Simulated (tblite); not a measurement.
# C$_{15}$H$_{34}$Si$_{14}$: geometry relaxation

System: C$_{15}$H$_{34}$Si$_{14}$.
Method: GFN2-xTB geometry optimisation, gas phase (tblite 0.8.0).

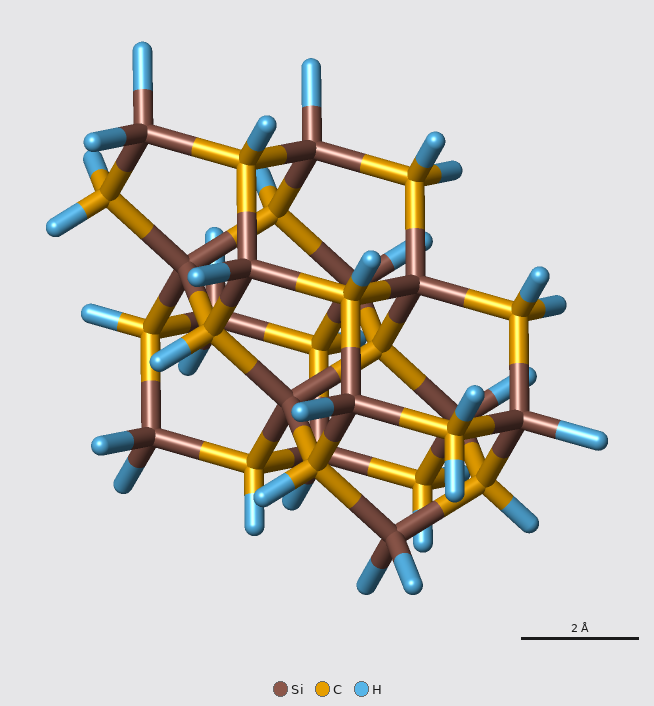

Figure 1. The input geometry (stick view, seen at a tilt). Bond lengths as drawn: C–H 1.08 to 1.10 Å, C–Si 1.88 to 1.90 Å and H–Si 1.44 to 1.45 Å.

Input
```
{"job": {"kind": "relax", "xc": "GFN2-xTB", "basis": "xTB"}, "charge": 0, "multiplicity": 1}
Si    -3.669900     0.814900    -0.659000
Si    -2.136500    -1.850600    -0.664300
C     -2.128100    -1.855500    -2.544400
Si    -2.134000     1.711100     1.853600
C     -2.134300     1.705500    -0.024700
C     -3.678100     0.816200     2.486500
Si    -3.674700    -0.961500     1.856500
C     -3.671400    -0.960500    -0.026600
C     -2.130600    -1.855300     2.488700
Si     0.946900     1.705900    -3.173100
Si     2.489100     0.815500    -0.659500
C      2.488700     0.814700    -2.545400
Si     2.487800    -0.962500    -3.169700
Si    -0.589600     0.816100    -0.660100
C     -0.594000     0.821800    -2.545200
Si    -0.593700    -0.962600    -3.168400
Si     0.950100    -1.851300    -0.656500
C      0.948600    -1.856600    -2.546400
Si     4.032100     1.708500     1.862300
C      4.035500     1.707600    -0.025400
Si     0.947400     1.710500     1.861300
C      0.948800     1.708200    -0.028300
C      2.494600     0.821300     2.495700
Si     2.487000    -0.967500     1.858300
C      2.491700    -0.960600    -0.027200
C     -0.597900     0.815800     2.491600
Si    -0.591100    -0.960900     1.859100
C     -0.592400    -0.962600    -0.026900
C      0.950300    -1.852800     2.487100
H     -3.673700     0.817100    -2.094000
H     -4.846900     1.496200    -0.178500
H     -2.135200    -3.209600    -0.177200
H     -3.024200    -1.339300    -2.910600
H     -2.131200    -2.882200    -2.905000
H     -2.132100     3.066200     2.336500
H     -2.132800     2.736600    -0.394300
H     -4.565500     1.330700     2.121700
H     -3.673900     0.819200     3.576500
H     -4.849400    -1.646000     2.339700
H     -4.569500    -1.473700    -0.390200
H     -2.133400    -1.855500     3.582900
H     -2.127400    -2.886500     2.129500
H      0.954600     1.707700    -4.618300
H      0.952300     3.063900    -2.696500
H      3.377500     1.332300    -2.906300
H      2.489300    -0.961600    -4.618100
H      3.669400    -1.642000    -2.695300
H     -1.482100     1.333200    -2.906400
H     -0.590200    -0.962800    -4.614500
H      0.951600    -3.210200    -0.175400
H      0.948800    -2.888200    -2.905600
H      5.215100     1.029200     2.339500
H      4.032300     3.064000     2.339900
H      4.919300     1.191300    -0.394400
H      4.033400     2.733500    -0.389900
H      0.949200     3.067400     2.340400
H      0.956300     2.728700    -0.393300
H      2.493900     0.824300     3.578400
H      3.667100    -1.642800     2.343800
H      3.380300    -1.475100    -0.392400
H     -0.595600     0.817600     3.580600
H      0.953600    -1.853500     3.577200
H      0.951400    -2.880200     2.126600
```

The first line tells a small driver script what to run in tblite; the rest is the geometry in Å.

Run on 4 CPU threads, shared host.

Command:
```bash
OMP_NUM_THREADS=4 python <driver script> task.json out
```

The program's output
```
step      E/eV     max force
  0   -2002.49753    0.939
  1   -2002.64496    0.571
  2   -2002.77145    0.461
  3   -2002.85116    0.527
  4   -2002.93805    0.388
  5   -2002.98442    0.303
  6   -2003.01099    0.219
  7   -2003.02641    0.194
  8   -2003.04172    0.220
  9   -2003.05842    0.160
 10   -2003.07203    0.200
 11   -2003.08205    0.196
 12   -2003.09005    0.137
 13   -2003.09598    0.112
 14   -2003.10001    0.093
 15   -2003.10281    0.068
 16   -2003.10494    0.063
 17   -2003.10669    0.067
 18   -2003.10829    0.068
 19   -2003.11002    0.061
 20   -2003.11182    0.068
 21   -2003.11326    0.052
 22   -2003.11422    0.037
 23   -2003.11503    0.049
 24   -2003.11606    0.060
 25   -2003.11741    0.064
 26   -2003.11874    0.061
 27   -2003.11966    0.042
 28   -2003.12022    0.032
 29   -2003.12063    0.035
 30   -2003.12099    0.028
 31   -2003.12129    0.023
 32   -2003.12157    0.024
 33   -2003.12186    0.029
 34   -2003.12212    0.030
 35   -2003.12232    0.024
 36   -2003.12247    0.021
 37   -2003.12259    0.016
```

Trajectory as extended XYZ (Å, eV, eV/Å), 3 of the 24 frames kept, from step=0 to step=37
```
63
Properties=species:S:1:pos:R:3:forces:R:3 step=0 energy=-2002.49753
Si   -3.6699    0.8149   -0.6590    0.2740  -0.1150   0.2140
Si   -2.1365   -1.8506   -0.6643   -0.0240   0.3730  -0.1650
C    -2.1281   -1.8555   -2.5444   -0.2810   0.0230  -0.1890
Si   -2.1340    1.7111    1.8536   -0.0300  -0.3950   0.2170
C    -2.1343    1.7055   -0.0247   -0.0810   0.1700  -0.2000
C    -3.6781    0.8162    2.4865    0.1610   0.0200   0.1580
Si   -3.6747   -0.9615    1.8565    0.2930  -0.0390   0.1580
C    -3.6714   -0.9605   -0.0266   -0.1840  -0.0180  -0.1400
C    -2.1306   -1.8553    2.4887   -0.2210  -0.0300   0.2310
Si    0.9469    1.7059   -3.1731    0.0420  -0.4410  -0.0260
Si    2.4891    0.8155   -0.6595    0.2640   0.2220  -0.0620
C     2.4887    0.8147   -2.5454   -0.1440  -0.0020  -0.2510
Si    2.4878   -0.9625   -3.1697   -0.2910   0.1510  -0.1050
Si   -0.5896    0.8161   -0.6601   -0.1890   0.2940  -0.0540
C    -0.5940    0.8218   -2.5452    0.2100  -0.1310  -0.2550
Si   -0.5937   -0.9626   -3.1684   -0.0380   0.0260   0.0700
Si    0.9501   -1.8513   -0.6565    0.0510   0.3320  -0.3270
C     0.9486   -1.8566   -2.5464    0.0250   0.0250  -0.0340
Si    4.0321    1.7085    1.8623   -0.2170  -0.2870  -0.2050
C     4.0355    1.7076   -0.0254   -0.0690  -0.0020   0.0970
Si    0.9474    1.7105    1.8613   -0.0030  -0.4730   0.0440
C     0.9488    1.7082   -0.0283    0.0970  -0.1450   0.3300
C     2.4946    0.8213    2.4957   -0.0640  -0.1190  -0.2950
Si    2.4870   -0.9675    1.8583   -0.1560   0.2990   0.1500
C     2.4917   -0.9606   -0.0272   -0.0940  -0.0870   0.1530
C    -0.5979    0.8158    2.4916    0.0620   0.2020  -0.0030
Si   -0.5911   -0.9609    1.8591   -0.0020  -0.2370   0.3630
C    -0.5924   -0.9626   -0.0269    0.0270  -0.0730  -0.0360
C     0.9503   -1.8528    2.4871    0.0730  -0.0600   0.2020
H    -3.6737    0.8171   -2.0940   -0.1500   0.0930  -0.8270
H    -4.8469    1.4962   -0.1785   -0.6130   0.3510   0.0530
H    -2.1352   -3.2096   -0.1772   -0.0010  -0.8320   0.1710
H    -3.0242   -1.3393   -2.9106    0.2770  -0.3910  -0.0190
H    -2.1312   -2.8822   -2.9050   -0.1570   0.1730  -0.0880
H    -2.1321    3.0662    2.3365   -0.0130   0.8760   0.3190
H    -2.1328    2.7366   -0.3943   -0.0390  -0.2160   0.0590
H    -4.5655    1.3307    2.1217    0.0760  -0.0550   0.3060
H    -3.6739    0.8192    3.5765   -0.1990   0.0960  -0.1360
H    -4.8494   -1.6460    2.3397   -0.6820  -0.3940   0.2770
H    -4.5695   -1.4737   -0.3902    0.2430   0.1390   0.0530
H    -2.1334   -1.8555    3.5829   -0.0210  -0.1940  -0.2480
H    -2.1274   -2.8865    2.1295   -0.0440   0.1930   0.3030
H     0.9546    1.7077   -4.6183   -0.0060   0.0790  -0.6060
H     0.9523    3.0639   -2.6965    0.0010   0.7750   0.0900
H     3.3775    1.3323   -2.9063   -0.0950  -0.0680  -0.0430
H     2.4893   -0.9616   -4.6181    0.0670  -0.0460  -0.5370
H     3.6694   -1.6420   -2.6953    0.5830  -0.3480   0.0610
H    -1.4821    1.3332   -2.9064    0.0430   0.0090  -0.0490
H    -0.5902   -0.9628   -4.6145   -0.0350  -0.0220  -0.7870
H     0.9516   -3.2102   -0.1754    0.0160  -0.9120   0.2030
H     0.9488   -2.8882   -2.9056    0.0140   0.1850   0.0180
H     5.2151    1.0292    2.3395    0.4750  -0.2270   0.2280
H     4.0323    3.0640    2.3399    0.0440   0.6840   0.2780
H     4.9193    1.1913   -0.3944    0.0030   0.2440  -0.0500
H     4.0334    2.7335   -0.3899    0.2060  -0.1460  -0.0660
H     0.9492    3.0674    2.3404   -0.0270   0.8810   0.3230
H     0.9563    2.7287   -0.3933   -0.0240   0.0780   0.0400
H     2.4939    0.8243    3.5784    0.0150  -0.0160   0.1490
H     3.6671   -1.6428    2.3438    0.6690  -0.4180   0.2810
H     3.3803   -1.4751   -0.3924   -0.1120   0.0420   0.0870
H    -0.5956    0.8176    3.5806   -0.0190   0.0130  -0.0360
H     0.9536   -1.8535    3.5772    0.0030  -0.2000  -0.1320
H     0.9514   -2.8802    2.1266    0.0080   0.0910   0.2850
63
Properties=species:S:1:pos:R:3:forces:R:3 step=17 energy=-2003.10669
Si   -3.7142    0.8318   -0.6847   -0.0040  -0.0020  -0.0030
Si   -2.1411   -1.8685   -0.6764   -0.0470   0.0120  -0.0460
C    -2.1258   -1.8727   -2.5788    0.0260   0.0250  -0.0220
Si   -2.1510    1.7332    1.8941   -0.0260  -0.0070  -0.0310
C    -2.1670    1.6911   -0.0120    0.0060  -0.0090  -0.0240
C    -3.6794    0.8104    2.5473   -0.0140  -0.0050   0.0150
Si   -3.7133   -0.9728    1.8953    0.0040   0.0010   0.0040
C    -3.6673   -0.9419   -0.0127   -0.0160   0.0040   0.0100
C    -2.1678   -1.8511    2.5532    0.0000   0.0040  -0.0120
Si    0.9578    1.7271   -3.2539    0.0230  -0.0140  -0.0040
Si    2.5067    0.8174   -0.6731   -0.0120  -0.0100  -0.0030
C     2.4738    0.8031   -2.5919    0.0250   0.0000   0.0310
Si    2.5092   -0.9726   -3.2523    0.0000   0.0190  -0.0140
Si   -0.5993    0.8131   -0.6672   -0.0190  -0.0080  -0.0110
C    -0.5555    0.8096   -2.5875   -0.0050   0.0070   0.0070
Si   -0.5995   -0.9697   -3.2504    0.0200   0.0120   0.0210
Si    0.9460   -1.8747   -0.6771    0.0240   0.0030  -0.0430
C     0.9594   -1.8294   -2.5866    0.0080   0.0140  -0.0240
Si    4.0710    1.7264    1.8952    0.0090   0.0020  -0.0360
C     4.0528    1.7133   -0.0018   -0.0250  -0.0200  -0.0390
Si    0.9606    1.7253    1.9113    0.0320  -0.0180  -0.0090
C     0.9553    1.6833    0.0138   -0.0130  -0.0100  -0.0290
C     2.5261    0.8291    2.5170    0.0220   0.0000   0.0050
Si    2.5181   -0.9750    1.9165   -0.0200   0.0140   0.0100
C     2.4624   -0.9628    0.0156    0.0130   0.0110  -0.0020
C    -0.6002    0.8339    2.5134   -0.0060   0.0180   0.0010
Si   -0.5948   -0.9801    1.9159   -0.0100   0.0050   0.0280
C    -0.5952   -0.9882   -0.0032   -0.0170  -0.0280  -0.0050
C     0.9694   -1.8514    2.5688   -0.0140   0.0030  -0.0130
H    -3.7694    0.8699   -2.1608    0.0230  -0.0180  -0.0360
H    -4.9500    1.5377   -0.2822   -0.0130  -0.0030   0.0390
H    -2.1680   -3.2930   -0.2434   -0.0160  -0.0190   0.0120
H    -3.0263   -1.3991   -2.9604    0.0080  -0.0150   0.0070
H    -2.1372   -2.8929   -2.9541    0.0070   0.0170   0.0350
H    -2.1657    3.1378    2.3771   -0.0060   0.0160   0.0060
H    -2.1640    2.7151   -0.3830    0.0050  -0.0010   0.0160
H    -4.5785    1.3280    2.2256   -0.0030   0.0120   0.0030
H    -3.6974    0.8214    3.6334    0.0380  -0.0290   0.0200
H    -4.9332   -1.6744    2.3681   -0.0310  -0.0050   0.0010
H    -4.5540   -1.4551   -0.3825    0.0040  -0.0140   0.0070
H    -2.1791   -1.8817    3.6401   -0.0050   0.0320  -0.0210
H    -2.1659   -2.8833    2.2155   -0.0130  -0.0070   0.0320
H     0.9597    1.7812   -4.7292    0.0020  -0.0510  -0.0270
H     0.9605    3.1428   -2.8286    0.0060   0.0340   0.0140
H     3.3645    1.3138   -2.9555    0.0020   0.0040  -0.0010
H     2.5469   -1.0004   -4.7275   -0.0290   0.0230  -0.0250
H     3.7355   -1.6777   -2.8241    0.0280  -0.0100  -0.0010
H    -1.4420    1.3276   -2.9500   -0.0120   0.0040   0.0190
H    -0.6240   -0.9911   -4.7369   -0.0070   0.0010  -0.0030
H     0.9698   -3.3056   -0.2601    0.0010  -0.0280  -0.0040
H     0.9624   -2.8562   -2.9502   -0.0010   0.0110   0.0140
H     5.2861    1.0618    2.3975    0.0310  -0.0120   0.0150
H     4.0951    3.1108    2.3965    0.0070   0.0400   0.0170
H     4.9498    1.2300   -0.3814    0.0030  -0.0020   0.0200
H     4.0776    2.7313   -0.3839    0.0010  -0.0040   0.0240
H     0.9579    3.1288    2.4032    0.0010   0.0120   0.0170
H     0.9470    2.7113   -0.3440    0.0090   0.0040  -0.0010
H     2.5434    0.8385    3.6058   -0.0210  -0.0070   0.0030
H     3.7313   -1.6876    2.3961    0.0120  -0.0060   0.0120
H     3.3482   -1.4836   -0.3433    0.0040  -0.0070  -0.0040
H    -0.6091    0.8506    3.6023   -0.0010  -0.0340   0.0090
H     0.9715   -1.8902    3.6552   -0.0020   0.0440  -0.0210
H     0.9740   -2.8810    2.2233    0.0030  -0.0100   0.0360
63
Properties=species:S:1:pos:R:3:forces:R:3 step=37 energy=-2003.12259
Si   -3.7240    0.8253   -0.6873   -0.0010   0.0040  -0.0100
Si   -2.1559   -1.8734   -0.6839    0.0070   0.0010   0.0030
C    -2.1137   -1.8702   -2.5851    0.0040   0.0000  -0.0030
Si   -2.1589    1.7255    1.8896    0.0000   0.0040   0.0010
C    -2.1722    1.6781   -0.0164   -0.0060   0.0000  -0.0030
C    -3.6756    0.7995    2.5669    0.0030   0.0010  -0.0010
Si   -3.7312   -0.9747    1.8918   -0.0020   0.0000  -0.0010
C    -3.6814   -0.9477   -0.0156    0.0000   0.0070  -0.0060
C    -2.1826   -1.8390    2.5603   -0.0030  -0.0050   0.0030
Si    0.9723    1.7233   -3.2598   -0.0010   0.0000   0.0030
Si    2.5099    0.8105   -0.6696   -0.0060   0.0010  -0.0020
C     2.4894    0.8095   -2.5863    0.0010  -0.0020   0.0010
Si    2.5174   -0.9555   -3.2736    0.0070   0.0030  -0.0020
Si   -0.6008    0.8034   -0.6677    0.0010  -0.0020   0.0050
C    -0.5481    0.8210   -2.5860    0.0000  -0.0050   0.0010
Si   -0.5926   -0.9559   -3.2532    0.0000   0.0040  -0.0160
Si    0.9497   -1.8806   -0.6921   -0.0060   0.0050   0.0110
C     0.9714   -1.8159   -2.6018    0.0020   0.0060  -0.0040
Si    4.0797    1.7276    1.9006    0.0050   0.0030  -0.0050
C     4.0552    1.7058    0.0034   -0.0070  -0.0050  -0.0020
Si    0.9630    1.7174    1.9106   -0.0070   0.0100  -0.0070
C     0.9546    1.6750    0.0117    0.0020  -0.0080   0.0000
C     2.5328    0.8282    2.5172    0.0000  -0.0020  -0.0040
Si    2.5147   -0.9757    1.9149    0.0080  -0.0100  -0.0070
C     2.4644   -0.9721    0.0127   -0.0030   0.0080  -0.0010
C    -0.6040    0.8290    2.5047   -0.0010   0.0010  -0.0020
Si   -0.6062   -0.9855    1.9056    0.0000  -0.0010  -0.0110
C    -0.6000   -1.0047   -0.0137   -0.0030   0.0090  -0.0020
C     0.9606   -1.8313    2.5816    0.0040  -0.0050   0.0040
H    -3.7707    0.8543   -2.1659   -0.0040   0.0020   0.0090
H    -4.9571    1.5283   -0.2670    0.0130  -0.0070  -0.0010
H    -2.2100   -3.2975   -0.2447    0.0080   0.0070  -0.0050
H    -3.0175   -1.4146   -2.9789   -0.0020   0.0000   0.0030
H    -2.1063   -2.8924   -2.9529    0.0040  -0.0060   0.0050
H    -2.1812    3.1328    2.3687    0.0020  -0.0020  -0.0010
H    -2.1670    2.7030   -0.3848    0.0050   0.0040   0.0050
H    -4.5822    1.3304    2.2914    0.0010  -0.0010   0.0010
H    -3.6480    0.7822    3.6534    0.0040  -0.0010  -0.0010
H    -4.9605   -1.6664    2.3612    0.0080   0.0010  -0.0050
H    -4.5682   -1.4608   -0.3856    0.0010  -0.0090   0.0060
H    -2.1911   -1.8217    3.6473   -0.0020   0.0030   0.0070
H    -2.1867   -2.8851    2.2700    0.0070  -0.0060  -0.0030
H     0.9720    1.7144   -4.7372    0.0030   0.0050  -0.0070
H     0.9826    3.1501   -2.8687   -0.0010   0.0010  -0.0040
H     3.3798    1.3261   -2.9423    0.0000  -0.0030  -0.0030
H     2.5140   -0.9491   -4.7511   -0.0020   0.0050   0.0030
H     3.7538   -1.6685   -2.8829   -0.0120   0.0050  -0.0060
H    -1.4334    1.3444   -2.9441   -0.0010  -0.0050   0.0020
H    -0.6288   -0.9735   -4.7407    0.0000   0.0020   0.0110
H     0.9752   -3.3165   -0.2879   -0.0020  -0.0030   0.0040
H     0.9729   -2.8402   -2.9715   -0.0020  -0.0020   0.0040
H     5.2999    1.0686    2.4047   -0.0060  -0.0040   0.0020
H     4.1093    3.1161    2.3990   -0.0060  -0.0060   0.0000
H     4.9539    1.2226   -0.3724   -0.0030   0.0010   0.0030
H     4.0803    2.7242   -0.3771    0.0050  -0.0050   0.0030
H     0.9595    3.1184    2.4126   -0.0010   0.0050   0.0000
H     0.9484    2.7030   -0.3476    0.0000  -0.0110   0.0070
H     2.5421    0.8331    3.6063   -0.0020   0.0020   0.0010
H     3.7243   -1.6901    2.4056   -0.0060  -0.0030  -0.0050
H     3.3513   -1.4927   -0.3454   -0.0050   0.0030   0.0080
H    -0.6136    0.8312    3.5942   -0.0020   0.0070  -0.0020
H     0.9585   -1.8107    3.6681    0.0020   0.0070   0.0090
H     0.9713   -2.8778    2.2935   -0.0060  -0.0080   0.0010
```

Key numbers

- outcome: converged
- total energy: −2003.1226 eV
- HOMO: −9.35 eV
- LUMO: −4.86 eV
- point group: C1
- dipole moment: 0.46 D
- wall time: 3.4 s (CPU time 5.1 s)
- peak memory: 0.14 GiB

Hardware: 4 threads of Arm Neoverse V2. The machine was shared with other jobs.
